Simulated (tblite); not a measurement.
## Md calculation of C$_{2}$H$_{2}$Cl$_{3}$FSi$_{2}$

The run: md calculation of C$_{2}$H$_{2}$Cl$_{3}$FSi$_{2}$, SMILES F[Si](Cl)(Cl)C#C[SiH2]Cl. Method and program: IPEA1-xTB, R-SCC (tblite 0.8.0).

The run did not end well. The geometry: force field.

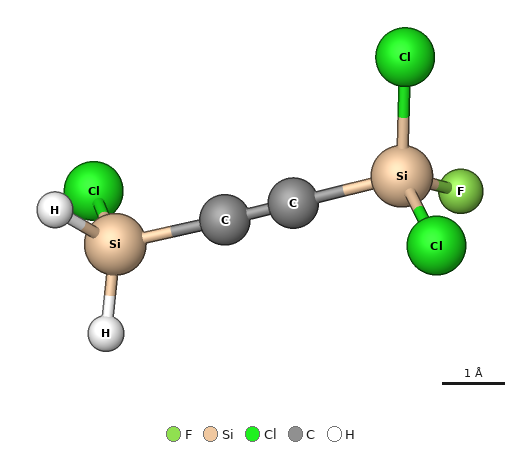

The structure (ball-and-stick view, seen at a tilt). Bond lengths as drawn: Cl–Si 2.03 Å, C–C 1.18 Å, C–Si 1.88 to 1.89 Å, F–Si 1.54 Å and H–Si 1.46 to 1.47 Å.

## Input file (job.py)
```python
import json
import numpy as np
from ase.io.zmatrix import parse_zmatrix
from tblite.ase import TBLite
from ase.units import Hartree
from ase.units import Debye
from ase import units
from ase.md.velocitydistribution import MaxwellBoltzmannDistribution, Stationary, ZeroRotation
from ase.md.andersen import Andersen

system = parse_zmatrix("""
F
Si 1 1.54482
Cl 2 2.034922 1 110.64237
Cl 2 2.02926 1 112.19438 3 117.30428
C 2 1.881698 1 108.82586 3 -121.52421
C 5 1.180558 1 149.12706 2 -179.84285
Si 6 1.889802 1 157.83545 2 176.79438
Cl 7 2.033321 6 108.70018 1 -43.67287
H 7 1.456068 6 109.40525 8 117.82101
H 7 1.474597 9 111.90319 6 -123.44178
""")
start = system.get_positions()

system.calc = TBLite(
    method="IPEA1-xTB",
    charge=0,
    multiplicity=1,
    max_iterations=100,
    verbosity=0,
)
MaxwellBoltzmannDistribution(system, temperature_K=300, rng=np.random.default_rng(155))
Stationary(system)
ZeroRotation(system)
dyn = Andersen(system, timestep=4.0 * units.fs, temperature_K=300, andersen_prob=0.01, rng=np.random.RandomState(155), trajectory="md.traj", logfile="-", loginterval=10)
dyn.run(100)
print(f"E: {system.get_potential_energy() / Hartree:.6f} Eh")
print(f"Dipole: {np.linalg.norm(system.get_dipole_moment()) / Debye:.4f} D")
print("Charges:", np.round(system.get_charges(), 4))
print("Final positions (angstrom):")
for a in system:
    print(f"{a.symbol:<2} {a.x:12.6f} {a.y:12.6f} {a.z:12.6f}")
json.dump(dict(energy=system.get_potential_energy(), forces=system.get_forces().tolist(), dipole=system.get_dipole_moment().tolist(), charges=system.get_charges().tolist(),
               symbols=system.get_chemical_symbols(), start=start.tolist(), final=system.positions.tolist()), open("results.json", "w"))
```

Machine: 1 thread of Arm Neoverse V1, 24 GiB of memory available, shared host.

Run as:
```bash
python job.py
```

## Log
```
Time[ps]      Etot[eV]     Epot[eV]     Ekin[eV]    T[K]
0.0000        -775.5232    -776.0297       0.5064   391.8
tblite.exceptions.TBLiteRuntimeError: SCF not converged in 100 cycles

The above exception was the direct cause of the following exception:

ase.calculators.calculator.CalculationFailed: SCF not converged in 100 cycles
```

## What the run reported

| quantity | value |
| --- | --- |
| outcome | not converged |
| wall time | 0.78 s |
| peak memory | 0.11 GiB |

## What went wrong

Some settings of this run were drawn to be unusual or wrong. The run did not converge. Its last values are not results.
